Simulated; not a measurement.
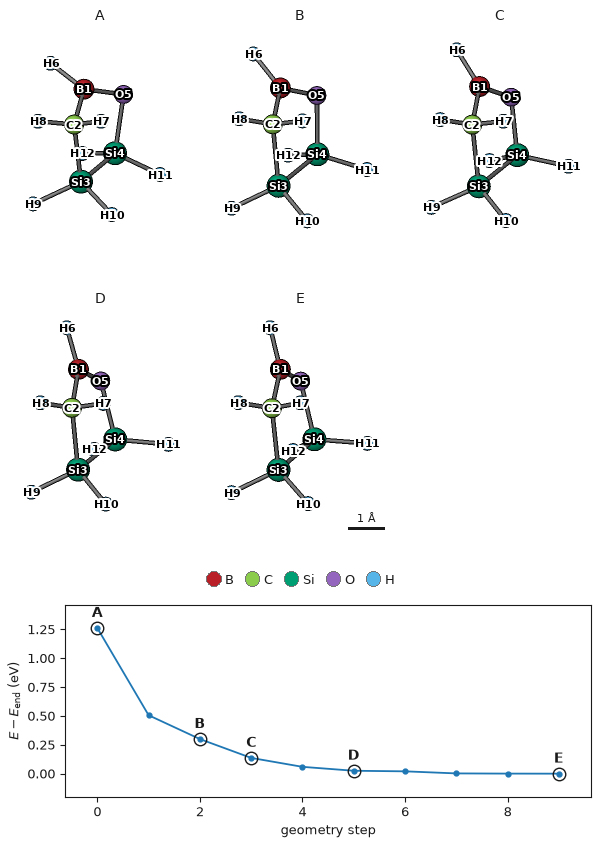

Frames of a relaxation of CH7BOSi2 (coarse preliminary run), marked on the history of the run. A ball-and-stick model, seen from a free direction.

The start comes from a force field.

These are results of an electronic-structure code, RKS PBE-D4/def2-SVP, not measurements.

Input file:
```yaml
crystal:
  periodic: [false, false, false]
  atoms:
    - {symbol: B, position_ang: [-0.948100, 0.931500, -0.633900]}
    - {symbol: C, position_ang: [0.546200, 1.218700, -0.330200]}
    - {symbol: Si, position_ang: [1.039900, -0.304700, 0.572300]}
    - {symbol: Si, position_ang: [-0.653500, -1.424200, -0.004500]}
    - {symbol: O, position_ang: [-1.418500, -0.352000, -1.153200]}
    - {symbol: H, position_ang: [-1.788300, 1.674700, -0.094700]}
    - {symbol: H, position_ang: [1.146100, 1.316200, -1.273000]}
    - {symbol: H, position_ang: [0.727900, 2.140500, 0.294800]}
    - {symbol: H, position_ang: [1.111400, -0.064700, 2.080900]}
    - {symbol: H, position_ang: [2.307300, -0.873700, 0.044600]}
    - {symbol: H, position_ang: [-0.382900, -2.703800, -0.631400]}
    - {symbol: H, position_ang: [-1.610600, -1.613800, 1.162300]}
basis:
  gaussian: {orbitals: def2-SVP}
hamiltonian: {xc: pbe, dispersion: d4}
relax: {f_tol: 0.03, max_steps: 200}
```

Command:
```bash
dft run in.yaml --threads 4 --pin off --events-out ev --progress --plain --max-ram 10444MiB
```

What happens along the run?

The largest move after the best rigid fit is that of H6, 0.91 Å. By element the largest moves are H 0.91 Å, O 0.71 Å, Si 0.20 Å, B 0.13 Å, C 0.07 Å. Among the contacts that change: Si3–Si4 2.110 → 2.357 Å, B1–O5 1.462 → 1.367 Å, C2–Si3 1.838 → 1.909 Å, Si4–H11 1.450 → 1.505 Å. Among the angles between lasting bonds that change: B1–O5–Si4 99.5° → 120.9°, B1–C2–Si3 101.6° → 109.7°, Si3–Si4–H12 111.2° → 119.0°. Among other motions, torsion angles change about B1–O5 by about 55°, B1–C2 by about 40°, Si4–O5 by about 35°. The energy falls by 1.261 eV in 9 geometry steps. The largest force component goes from 3.6 to 0.023 eV/Å. The run took 13 s on 4 threads of Arm Neoverse V2 (shared host). From step 0 to 2: H6 moves most (0.29 Å), energy −0.962 eV. From step 2 to 3: H6 moves most (0.20 Å), energy −0.163 eV. From step 3 to 5: H6 moves most (0.39 Å), energy −0.111 eV. From step 5 to 9: H atoms move most (0.11 Å), energy −0.025 eV.

```csv
step,"E − E(0), eV","largest force component, eV/Å"
0,0.0000,3.5630
1,-0.7554,1.5697
2,-0.9618,1.0357
3,-1.1250,0.3500
4,-1.2023,0.5423
5,-1.2363,0.6828
6,-1.2413,0.2599
7,-1.2592,0.1466
8,-1.2609,0.0588
9,-1.2615,0.0227
```
